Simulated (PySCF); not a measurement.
Input file:

```
{"job": {"kind": "nmr", "xc": "PBE0", "basis": "pcSseg-1"}, "charge": 0, "multiplicity": 1}
O     -2.446273     1.728373    -0.031335
C     -1.552927     0.925642     0.009045
C     -0.113397     1.192061    -0.192192
C      0.607176     0.068115    -0.078580
C      2.074927    -0.119668    -0.206347
F      2.717334     1.057052    -0.477601
C     -0.276385    -1.097758     0.214939
O      0.083943    -2.234799     0.366963
C     -1.688799    -0.564001     0.278842
H      0.266096     2.176899    -0.401801
H      2.493634    -0.519582     0.725814
H      2.301947    -0.817323    -1.022307
H     -2.139264    -0.750388     1.255267
H     -2.328691    -1.045096    -0.462873
```

Command:

```sh
OMP_NUM_THREADS=1 python probes_run.py task.json out
```

Geometry: GFN2-xTB.

Computed with PySCF, PBE0/pcSseg-1, SCF density, gas phase, non-relativistic.

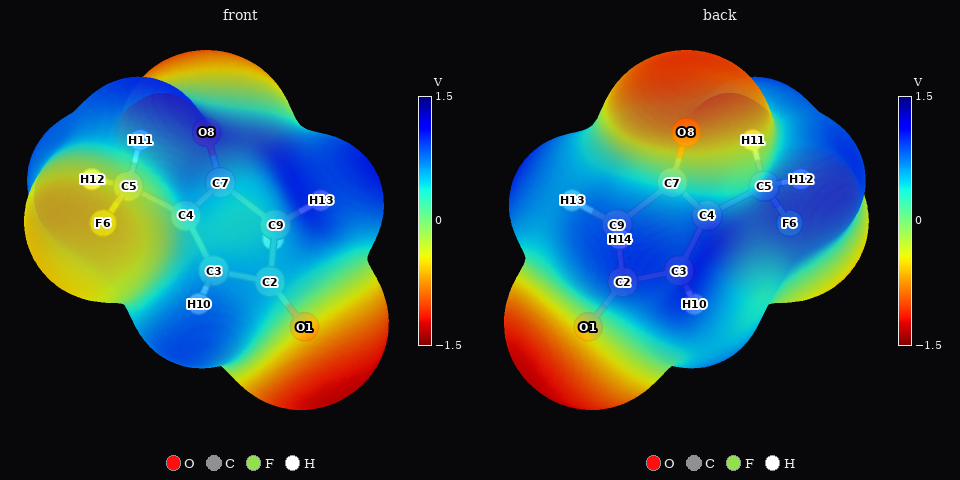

C6H5FO2. The molecular electrostatic potential painted on the density surface at 0.001 e/bohr³, seen from the front and from behind; red is negative and blue positive.

Where is the surface potential most negative and most positive?

The most negative region (about −1.3 V, or −30 kcal/mol for a unit charge) lies over O1, the most positive (about +1.1 V, or +25 kcal/mol for a unit charge) over the C and H atoms. O1 is a likely acceptor of a hydrogen bond.

Run time: the PBE0/pcSseg-1 NMR shielding run behind this (14 atoms in its input) took 25 s (wall time) on one thread of Arm Neoverse V2, with a peak memory of 0.83 GiB. The host was shared with other jobs, which can slow a run.
